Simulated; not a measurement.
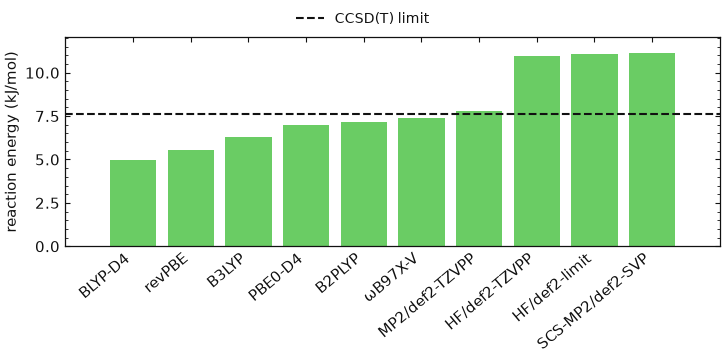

Electronic reaction energy of Ge₂NH₇ ([GeH3][NH][GeH3]) + C₂H₇N (CCN) → C₂H₉GeN (CC[NH][GeH3]) + GeNH₅ ([NH2][GeH3]) (SMILES in brackets) at several levels (functionals in def2-TZVPP unless a basis is named), isolated molecules at PBE0-D4 triple-zeta geometries, minima by their frequencies, no zero-point or thermal terms. The line is frozen-core CCSD(T) at the basis limit (MP2 extrapolated from triple and quadruple zeta, plus CCSD(T) less MP2 in a smaller set). B2PLYP holds a correlation term that converges slowly with the basis, so part of the distance to the limit is basis error. No dispersion term is added to revPBE, B3LYP and B2PLYP. The distance of MP2/def2-TZVPP and SCS-MP2/def2-SVP to the limit includes basis error.

Q: What do zero-point energy and temperature add?

A: Zero-point change −1.5 kJ/mol; at 298.15 K and 1 bar the CCSD(T) limit plus thermal terms gives an enthalpy of reaction of 5.9 and a free energy of 8.0 kJ/mol (harmonic PBE0-D4 modes, ideal gas).

Q: Which level comes closest to the line (CCSD(T) limit), and which misses most?

A: Closest MP2/def2-TZVPP (7.8 kJ/mol) and ωB97X-V (7.4 kJ/mol), against 7.6 kJ/mol; farthest SCS-MP2/def2-SVP (11.1 kJ/mol).

Note: no scalar relativity up to krypton; outer-core shells are correlated without core-valence functions, which makes the correlated values less sure; one conformer of each flexible molecule.
